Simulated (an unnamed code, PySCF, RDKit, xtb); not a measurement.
# Which structure has the formula GeSi2NH?, part 2 of 2

Given the formula GeSi2NH and nothing else, which arrangement of the atoms is the most stable in the gas at 298.15 K, and what are its properties?

xtb, the unnamed code and PySCF; isolated molecules.

## (10) c027a at CCSD(T)/def2-TZVP

input.yaml

```yaml
crystal:
  periodic: [false, false, false]
  atoms:
    - {symbol: Ge, position_ang: [-1.326399, 3.063291, -1.927813]}
    - {symbol: "N", position_ang: [-1.502374, 2.514945, 0.257166]}
    - {symbol: Si, position_ang: [-2.989185, 1.989460, -0.316862]}
    - {symbol: Si, position_ang: [-0.160546, 3.522112, 0.295572]}
    - {symbol: H, position_ang: [-0.529121, 1.718037, -2.244965]}
basis:
  gaussian: {orbitals: def2-TZVP}
total_charge: 0
correlation: {method: ccsd_t, frozen_orbitals: {H: 0, "N": 1, Si: 5, Ge: 9}}
```

Launch:

```
dft run input.yaml --threads 2 --pin off --max-ram 4350MiB --events-out events.jsonl --progress --plain --runs-dir runs
```

What it wrote (excerpt; [...] marks lines left out):

```text
Warning: RAYON_NUM_THREADS=2 ignored (pool sized by the plan → 2); use --threads N
Functional definition: HF
  name "HF"
[...]
1016 factors; integrals over basis functions are off by at most 1.1e-3 eV
[...]
mean field -73695.37949517 eV, -2708.2552439253 hartree, gradient 8.7e-6 eV, S^2 0.000000; 2 other end points of the search recorded, 0 dependent functions left out
20 core orbitals not correlated: weight in the atoms' cores, before any rotation towards them, 1.000 or more for the frozen orbitals, at most 0.000 for the correlated occupied ones
reference -73695.37949517 eV, -2708.2552439253 hartree; 14, 14 occupied and 125, 125 virtual orbitals, 1016 factors
second order -17.40776717 eV of doubles, -0.00000000 eV of singles
cycle   1  -16.91740368 eV  change    4.9e-1 eV  update   1.4e-1
[...]
cycle  12  -17.76563137 eV  change    6.9e-6 eV  update   1.9e-5
perturbative correction -1.05716863 eV, -0.0388502307 hartree
Total energy: -73714.20229517 eV, -2708.9469690668 hartree
```

Wall time 22 s (2 threads of Intel Xeon Platinum 8375C at 2.90GHz (Ice Lake), shared host); peak memory 1.1 GiB.

For c754 the log finds that unrestricted Hartree-Fock orbitals lie lower, a sign to watch the closed-shell reference there.

## (11) Putting it together

Energies in kcal/mol from c027a; G adds the thermal terms to the CCSD(T)/def2-TZVP energy. The columns left of the relaxed level are at the tight-binding geometries.

| label | SMILES | spin | GFN2-xTB | HF/STO-3G | r2SCAN-D4/def2-SVP | PBE0-D3(BJ)/def2-SVP | HF/def2-TZVP | MP2/def2-TZVP | CCSD(T)/def2-TZVP | G | share at equilibrium | T1 |
| --- | --- | --- | --- | --- | --- | --- | --- | --- | --- | --- | --- | --- |
| c027a | [N]1[Si][GeH][Si]1 ‡ | singlet | 0.0 | 0.0 | 0.0 | 0.0 | 0.0 | 0.0 | 0.0 | 0.0 | 96.9 % | 0.017 |
| c643a | [Si]1[N]2[SiH][Ge]12 ‡ | singlet | 13.7 | -13.1 | -1.4 | 1.2 | 3.7 | 1.7 | 1.9 | 2.0 | 3.1 % | 0.020 |
| c308 | [N]1[Si][SiH][Ge]1 ‡ | singlet | 9.3 | -12.5 | 3.2 | 3.6 | 6.7 | 4.7 | 5.2 | 5.2 | < 0.1 % | 0.019 |
| c754 | [NH]1[Si][Si][Ge]1 ‡ | singlet | 13.9 | -3.4 | 4.3 | -2.3 | 11.6 | 6.2 | 4.5 | 7.5 | < 0.1 % | 0.027 |

‡ marks the bonded skeleton alone, with all bonds drawn single: no Lewis structure was assigned that passes a check against the bond lengths.

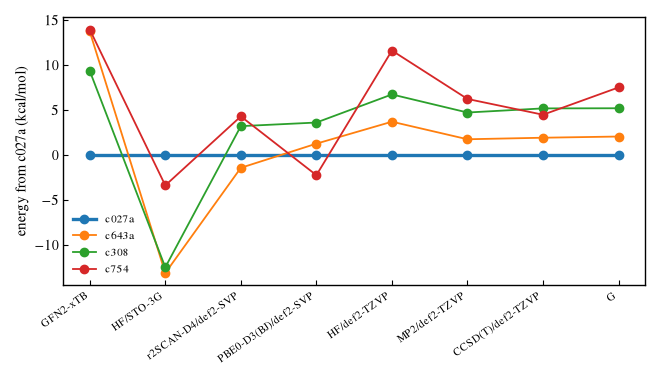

The finalists at each level, measured from c027a.

Lowest found: c027a, `[N]1[Si][GeH][Si]1` ‡, a singlet of point group Cs. Bond lengths: Ge1–Si3 2.552 Å, N2–Si3 1.678 Å, Ge1–Si4 2.552 Å, N2–Si4 1.678 Å, Ge1–H5 1.596 Å. Angles: Ge1–Si3–N2 60.5°, Si3–Ge1–Si4 79.8°, Si3–N2–Si4 154.7°, Ge1–Si4–N2 60.5°, Si3–Ge1–H5 95.5°, Si4–Ge1–H5 95.5°. A long bond or contact: Ge1–N2 2.260 Å.

```xyz
5

Ge   -1.3264    3.0633   -1.9278
N    -1.5024    2.5149    0.2572
Si   -2.9892    1.9895   -0.3169
Si   -0.1605    3.5221    0.2956
H    -0.5291    1.7180   -2.2450
```

‡ marks the bonded skeleton alone, with all bonds drawn single: no Lewis structure was assigned that passes a check against the bond lengths.

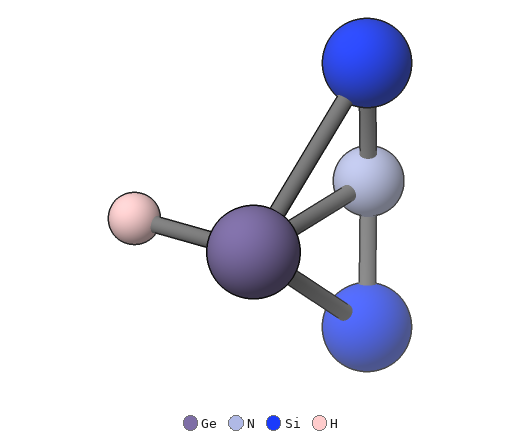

The lowest structure found, seen from a chosen angle (germanium purple, nitrogen light blue, silicon blue, hydrogen pink).

## (12) Density, orbitals and dipole (PBE0/def2-TZVPD)

input.yaml

```yaml
crystal:
  periodic: [false, false, false]
  atoms:
    - symbol: Ge
      position_ang: [-1.326399, 3.063291, -1.927813]
    - symbol: N
      position_ang: [-1.502374, 2.514945, 0.257166]
    - symbol: Si
      position_ang: [-2.989185, 1.989460, -0.316862]
    - symbol: Si
      position_ang: [-0.160546, 3.522112, 0.295572]
    - symbol: H
      position_ang: [-0.529121, 1.718037, -2.244965]
basis:
  gaussian:
    orbitals: def2-TZVPD
hamiltonian:
  xc: {name: PBE0}
output: {forces: true, orbitals: {seedname: orbitals}}
```

Launch:

```
dft run input.yaml --threads 2 --pin off --max-ram 4350MiB --events-out events.jsonl --progress --plain --runs-dir runs
```

What it wrote (excerpt; [...] marks lines left out):

```text
Warning: RAYON_NUM_THREADS=2 ignored (pool sized by the plan → 2); use --threads N
Functional definition: PBE0
  name "PBE0"
[...]
1248 factors; their error is unknown
[...]
mean field -73764.13271561 eV, -2710.7818781737 hartree, gradient 2.7e-5 eV, S^2 0.000000; 0 other end points of the search recorded, 0 dependent functions left out
[...]
reference -73764.13274373 eV, -2710.7818792070 hartree; 34, 34 occupied and 152, 152 virtual orbitals, 1248 factors
[...]
Atom 0 at    -1.326399     3.063291    -1.927813 Å, force    -0.008220    -0.088057     0.256785 eV/Å
Atom 1 at    -1.502374     2.514945     0.257166 Å, force    -0.015442     0.115020    -0.211408 eV/Å
Atom 2 at    -2.989185     1.989460    -0.316862 Å, force     0.488128     0.223400     0.076493 eV/Å
Atom 3 at    -0.160546     3.522112     0.295572 Å, force    -0.446124    -0.283253    -0.125683 eV/Å
Atom 4 at    -0.529121     1.718037    -2.244965 Å, force    -0.018343     0.032890     0.003814 eV/Å
Dipole moment:    -0.046946     0.027098     0.149293 e Å
```

Wall time 5.1 s (2 threads of Intel Xeon Platinum 8375C at 2.90GHz (Ice Lake), shared host); peak memory 0.56 GiB.

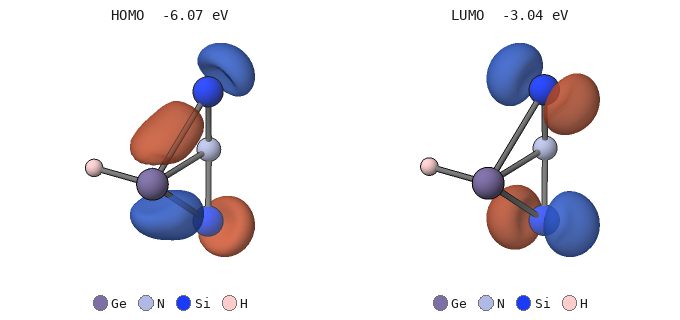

Frontier orbitals of this run, surfaces at ±0.2 Å^-3/2.

## (13) Frequencies after a tight-binding relaxation (GFN2-xTB)

start.xyz

```xyz
5
c027a
Ge    -1.326399     3.063291    -1.927813
N     -1.502374     2.514945     0.257166
Si    -2.989185     1.989460    -0.316862
Si    -0.160546     3.522112     0.295572
H     -0.529121     1.718037    -2.244965
```

Launch:

```
xtb start.xyz --gfn 2 --ohess tight
```

What it wrote (excerpt; [...] marks lines left out):

```text
[...]
         ::                     SUMMARY                     ::
         :::::::::::::::::::::::::::::::::::::::::::::::::::::
         :: total energy              -8.780097891255 Eh    ::
         :: gradient norm              0.000072709305 Eh/a0 ::
         :: HOMO-LUMO gap              1.395715136809 eV    ::
         ::.................................................::
         :: SCC energy                -8.831077993550 Eh    ::
         :: -> isotropic ES            0.020861958063 Eh    ::
         :: -> anisotropic ES         -0.003344855522 Eh    ::
         :: -> anisotropic XC         -0.007461416675 Eh    ::
         :: -> dispersion             -0.006809125397 Eh    ::
         :: repulsion energy           0.050980102295 Eh    ::
         :: add. restraining           0.000000000000 Eh    ::
         :: total charge               0.000000000000 e     ::
         :::::::::::::::::::::::::::::::::::::::::::::::::::::
[...]
          | TOTAL ENERGY               -8.780097891225 Eh   |
          | TOTAL ENTHALPY             -8.762655536765 Eh   |
          | TOTAL FREE ENERGY          -8.799522694182 Eh   |
          | GRADIENT NORM               0.000072696609 Eh/α |
[...]
```

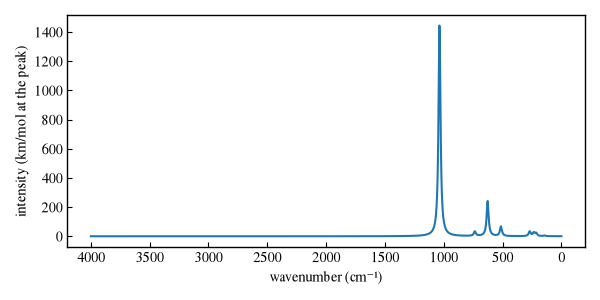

Harmonic infrared spectrum, unscaled, lines broadened by 10 cm⁻¹.

## (14) Electronic excitations (TD-CAM-B3LYP/def2-SVPD)

An in-house driver calls PySCF's response routines at TD-CAM-B3LYP/def2-SVPD; it has no typed input.

What it wrote:

```text
coarse grid: 27832 points
cycle   1  E = -2710.8594790452  dE = -4.130e-01  |g| = 5.601e-01  |ddm| = 3.003e+00
cycle   2  E = -2710.7377302549  dE =  1.217e-01  |g| = 9.013e-01  |ddm| = 1.324e+00
cycle   3  E = -2710.9194954145  dE = -1.818e-01  |g| = 1.306e-01  |ddm| = 8.005e-01
cycle   4  E = -2710.9238609971  dE = -4.366e-03  |g| = 2.267e-02  |ddm| = 1.639e-01
cycle   5  E = -2710.9239651050  dE = -1.041e-04  |g| = 6.474e-03  |ddm| = 4.096e-02
cycle   6  E = -2710.9239804149  dE = -1.531e-05  |g| = 1.587e-03  |ddm| = 1.627e-02
cycle   7  E = -2710.9239821685  dE = -1.754e-06  |g| = 5.462e-04  |ddm| = 4.819e-03
final grid: 53256 points
cycle   8  E = -2710.9239764101  dE = -2.955e-07  |g| = 4.775e-04  |ddm| = 2.106e-03
cycle   9  E = -2710.9239764725  dE = -6.241e-08  |g| = 6.057e-04  |ddm| = 1.760e-03
cycle  10  E = -2710.9239765625  dE = -9.005e-08  |g| = 1.501e-04  |ddm| = 7.251e-04
cycle  11  E = -2710.9239765797  dE = -1.714e-08  |g| = 8.221e-05  |ddm| = 2.752e-04
cycle  12  E = -2710.9239765970  dE = -1.736e-08  |g| = 3.873e-05  |ddm| = 5.006e-04
cycle  13  E = -2710.9239765999  dE = -2.894e-09  |g| = 7.529e-06  |ddm| = 2.287e-04
cycle  14  E = -2710.9239766001  dE = -2.001e-10  |g| = 2.309e-06  |ddm| = 5.981e-05
converged SCF energy = -2710.9239766001

Static polarisability (au): isotropic 105.535, principal 78.132 107.234 131.239

Singlet excitations
state   eV       nm        f      main configurations
  1   1.8324    676.6   0.00258   H->L 0.99
  2   2.7984    443.1   0.00059   H-1->L 0.96
  3   3.4859    355.7   0.00105   H->L+2 0.90
  4   3.7567    330.0   0.09454   H->L+1 0.74, H->L+3 0.11
  5   4.1279    300.4   0.01721   H-1->L+1 0.86
  6   4.2934    288.8   0.05606   H->L+3 0.82
  7   4.6016    269.4   0.00387   H-1->L+2 0.88
  8   4.7325    262.0   0.04851   H-2->L 0.93

Triplet excitations (Tamm-Dancoff, eV): 1.3578 2.6102 2.6503
```

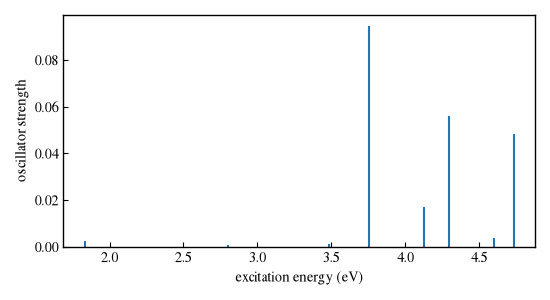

Vertical excitations as sticks.

The roots found:

```csv
excited state,energy (eV),strength
1,1.832,0.0026
2,2.798,0.0006
3,3.486,0.0010
4,3.757,0.0945
5,4.128,0.0172
6,4.293,0.0561
7,4.602,0.0039
8,4.732,0.0485
```

## (15) NMR shieldings (GIAO PBE0/pcSseg-1)

An in-house driver calls PySCF's response routines at GIAO PBE0/pcSseg-1; it has no typed input.

What it wrote:

```text
coarse grid: 27832 points
cycle   1  E = -2710.4076820014  dE = -4.208e-01  |g| = 9.113e-01  |ddm| = 2.639e+00
cycle   2  E = -2710.0835540145  dE =  3.241e-01  |g| = 1.386e+00  |ddm| = 1.336e+00
cycle   3  E = -2710.4249178710  dE = -3.414e-01  |g| = 5.167e-01  |ddm| = 1.266e+00
cycle   4  E = -2710.4920436830  dE = -6.713e-02  |g| = 4.442e-02  |ddm| = 4.187e-01
cycle   5  E = -2710.4922187133  dE = -1.750e-04  |g| = 1.000e-02  |ddm| = 4.382e-02
cycle   6  E = -2710.4922300033  dE = -1.129e-05  |g| = 4.117e-03  |ddm| = 1.775e-02
cycle   7  E = -2710.4922368026  dE = -6.799e-06  |g| = 5.951e-04  |ddm| = 8.382e-03
final grid: 53256 points
cycle   8  E = -2710.4922607550  dE =  1.566e-07  |g| = 1.017e-03  |ddm| = 2.292e-03
cycle   9  E = -2710.4922597597  dE =  9.954e-07  |g| = 2.235e-03  |ddm| = 3.672e-03
cycle  10  E = -2710.4922610301  dE = -1.270e-06  |g| = 3.480e-04  |ddm| = 2.177e-03
cycle  11  E = -2710.4922610599  dE = -2.981e-08  |g| = 3.526e-05  |ddm| = 3.546e-04
cycle  12  E = -2710.4922610602  dE = -2.724e-10  |g| = 3.248e-06  |ddm| = 3.823e-05
converged SCF energy = -2710.4922610602

GIAO shielding tensors (ppm)
atom      isotropic    diamagn.    paramagn.     s11        s22        s33       span
  0 Ge    2059.250    2758.331    -699.080   1237.781   1605.119   3334.851   2097.070
  1 N       -0.662     314.830    -315.492   -275.217    -88.459    361.690    636.906
  2 Si    -127.631     877.370   -1005.001   -782.750    171.512    228.345   1011.095
  3 Si    -127.677     877.307   -1004.984   -782.798    171.456    228.311   1011.109
  4 H       30.915      29.749       1.166     19.134     23.373     50.238     31.104
```

Isotropic shieldings (absolute, not shifts):

| atoms | shielding (ppm) |
| --- | --- |
| Ge1 | 2059.3 |
| N2 | -0.7 |
| Si3 | -127.6 |
| Si4 | -127.7 |
| H5 | 30.91 |

## (16) The cation at the same geometry (PBE0/def2-TZVPD)

input.yaml

```yaml
crystal:
  periodic: [false, false, false]
  atoms:
    - {symbol: Ge, position_ang: [-1.326399, 3.063291, -1.927813]}
    - {symbol: N, position_ang: [-1.502374, 2.514945, 0.257166]}
    - {symbol: Si, position_ang: [-2.989185, 1.989460, -0.316862]}
    - {symbol: Si, position_ang: [-0.160546, 3.522112, 0.295572]}
    - {symbol: H, position_ang: [-0.529121, 1.718037, -2.244965]}
basis:
  gaussian: {orbitals: def2-TZVPD}
hamiltonian: {xc: {name: PBE0}}
magnetization: {spin_polarized: true, initial_magnetization: 1}
total_charge: 1
```

Launch:

```
dft run input.yaml --threads 2 --pin off --max-ram 4350MiB --events-out events.jsonl --progress --plain --runs-dir runs
```

What it wrote (excerpt; [...] marks lines left out):

```text
Warning: RAYON_NUM_THREADS=2 ignored (pool sized by the plan → 2); use --threads N
Functional definition: PBE0
  name "PBE0"
[...]
1248 factors; their error is unknown
[...]
mean field -73756.29789629 eV, -2710.4939538745 hartree, gradient 2.4e-5 eV, S^2 0.771122; 2 other end points of the search recorded, 0 dependent functions left out
reference -73756.29792610 eV, -2710.4939549700 hartree; 34, 33 occupied and 152, 153 virtual orbitals, 1248 factors
Total energy: -73756.29792610 eV, -2710.4939549700 hartree
```

Wall time 12 s (2 threads of Intel Xeon Platinum 8375C at 2.90GHz (Ice Lake), shared host); peak memory 0.74 GiB.

Difference from the parent: 7.83 eV.

## (17) The anion at the same geometry (PBE0/def2-TZVPD)

input.yaml: that of step 16 with these lines changed.

```diff
@@ -10,4 +10,5 @@
   gaussian: {orbitals: def2-TZVPD}
+total_charge: -1
+magnetization: {spin_polarized: true, initial_magnetization: 1}
 hamiltonian: {xc: {name: PBE0}}
-magnetization: {spin_polarized: true, initial_magnetization: 1}
-total_charge: 1
+scf: {lower_state_search: "off"}
```

Launch:

```
dft run input.yaml --threads 2 --pin off --max-ram 4350MiB --events-out events.jsonl --progress --plain --runs-dir runs
```

What it wrote (excerpt; [...] marks lines left out):

```text
Warning: RAYON_NUM_THREADS=2 ignored (pool sized by the plan → 2); use --threads N
Functional definition: PBE0
  name "PBE0"
[...]
1248 factors; their error is unknown
[...]
mean field -73765.60871348 eV, -2710.8361200949 hartree, gradient 2.2e-6 eV, S^2 0.771260; 0 other end points of the search recorded, 0 dependent functions left out
reference -73765.60874334 eV, -2710.8361211923 hartree; 35, 34 occupied and 151, 152 virtual orbitals, 1248 factors
Total energy: -73765.60874334 eV, -2710.8361211923 hartree
Checks for a lower state left out: stability, starts, cluster_reference, orbital_swaps, neighbouring_geometries, increment
```

Run time: 6.6 s. Hardware: 2 threads of Intel Xeon Platinum 8375C at 2.90GHz (Ice Lake), shared host; peak memory 0.66 GiB.

Parent less the species with the added electron: 1.48 eV.

## (18) The triplet at the same geometry (PBE0/def2-TZVPD)

input.yaml

```yaml
crystal:
  periodic: [false, false, false]
  atoms:
    - {symbol: Ge, position_ang: [-1.326399, 3.063291, -1.927813]}
    - {symbol: "N", position_ang: [-1.502374, 2.514945, 0.257166]}
    - {symbol: Si, position_ang: [-2.989185, 1.989460, -0.316862]}
    - {symbol: Si, position_ang: [-0.160546, 3.522112, 0.295572]}
    - {symbol: H, position_ang: [-0.529121, 1.718037, -2.244965]}
basis:
  gaussian: {orbitals: def2-TZVPD}
magnetization: {spin_polarized: true, initial_magnetization: 2}
hamiltonian: {xc: pbe0}
```

Launch:

```
dft run input.yaml --threads 2 --pin off --max-ram 4350MiB --events-out events.jsonl --progress --plain --runs-dir runs
```

What it wrote (excerpt; [...] marks lines left out):

```text
Warning: RAYON_NUM_THREADS=2 ignored (pool sized by the plan → 2); use --threads N
Functional definition: PBE0
  name "PBE0"
[...]
1248 factors; their error is unknown
[...]
mean field -73762.91386693 eV, -2710.7370863110 hartree, gradient 3.4e-5 eV, S^2 2.042325; 2 other end points of the search recorded, 0 dependent functions left out
reference -73762.91389599 eV, -2710.7370873788 hartree; 35, 33 occupied and 151, 153 virtual orbitals, 1248 factors
Total energy: -73762.91389599 eV, -2710.7370873788 hartree
```

Wall time 8.4 s (2 threads of Intel Xeon Platinum 8375C at 2.90GHz (Ice Lake), shared host); peak memory 0.75 GiB.

It lies 1.22 eV above the singlet.

## (19) Stability of the closed-shell solution (PBE0/def2-SVP)

job.py

```python
from pyscf import gto, dft

mol = gto.Mole()
mol.atom = [
    ('Ge', (-1.326399, 3.063291, -1.927813)),
    ('N', (-1.502374, 2.514945, 0.257166)),
    ('Si', (-2.989185, 1.989460, -0.316862)),
    ('Si', (-0.160546, 3.522112, 0.295572)),
    ('H', (-0.529121, 1.718037, -2.244965)),
]
mol.basis = 'def2-svp'
mol.spin = 0
mol.max_memory = 3100
mol.verbose = 3
mol.build()

mf = dft.RKS(mol, xc='pbe0')
mf = mf.density_fit(auxbasis='def2-universal-jkfit')
mf.max_cycle = 100
mf.grids.level = 3
mf.kernel()
if not mf.converged:
    mf = mf.newton().run(mf.mo_coeff, mf.mo_occ)

e_final = mf.e_tot
print('E(%s) = %.9f' % ('PBE0', e_final))
mo_i, mo_e, stable_i, stable_e = mf.stability(internal=True, external=True, return_status=True)
print('stable: internal', stable_i, 'external', stable_e)
```

Launch:

```
OMP_NUM_THREADS=2 python job.py
```

What it wrote:

```text
converged SCF energy = -2710.25160139844
E(PBE0) = -2710.251601398
<class 'pyscf.df.df_jk.DFRKS'> wavefunction is stable in the internal stability analysis
<class 'pyscf.df.df_jk.DFRKS'> wavefunction is stable in the real -> complex stability analysis
<class 'pyscf.df.df_jk.DFRKS'> wavefunction is stable in the RHF/RKS -> UHF/UKS stability analysis
stable: internal True external True
```

## (20) What came out

This closing draws on all 2 parts.

| quantity | value |
| --- | --- |
| lowest structure found | [N]1[Si][GeH][Si]1 ‡, singlet, Cs |
| next finalist | [Si]1[N]2[SiH][Ge]12 ‡, singlet, 2.0 kcal/mol higher in G |
| share at equilibrium, among the finalists | 96.9 % |
| funnel | 98 starts, 51 minima at GFN2-xTB, 18 screening runs, 6 relaxed, 4 ranked |
| harmonic wavenumbers, lowest and highest (PBE0-D3(BJ)/def2-SVP) | 127 and 1902 cm⁻¹ |
| rotational constants, same geometry | 0.1121, 0.1097, 0.05657 cm⁻¹ |
| dipole moment (PBE0/def2-TZVPD) | 0.76 D |
| HOMO energy (PBE0/def2-TZVPD) | -6.07 eV |
| LUMO energy (PBE0/def2-TZVPD) | -3.04 eV |
| HOMO–LUMO gap (PBE0/def2-TZVPD) | 3.03 eV |
| lowest excitation (TD-CAM-B3LYP/def2-SVPD) | 1.83 eV (f = 0.003) |
| strongest of the states computed, same level | 3.76 eV (f = 0.095) |
| lowest triplet excitation, same level, Tamm-Dancoff | 1.36 eV |
| vertical ionisation energy | 7.83 eV |
| vertical electron affinity | 1.48 eV |
| vertical triplet less singlet | +1.22 eV |

In words: The lowest structure found is `[N]1[Si][GeH][Si]1` ‡. The margin, 2.0 kcal/mol, is modest. GFN2-xTB, HF/def2-TZVP and MP2/def2-TZVP already put its bonding pattern lowest among the structures in one piece; HF/STO-3G and r2SCAN-D4/def2-SVP favour the singlet [Si]1[N]2[SiH][Ge]12 ‡; PBE0-D3(BJ)/def2-SVP favours the singlet [NH]1[Si][Si][Ge]1 ‡. A large T1 diagnostic among the finalists warns that one reference determinant may not suffice. It concerns: the finalist [Si]1[N]2[SiH][Ge]12 ‡ (singlet); the finalist [NH]1[Si][Si][Ge]1 ‡ (singlet). 4 minima inside the window were never screened. The search is not exhaustive (a finite list of starts, one conformer a finalist), so a lower isomer can't be ruled out.

‡ marks the bonded skeleton alone, with all bonds drawn single: no Lewis structure was assigned that passes a check against the bond lengths.
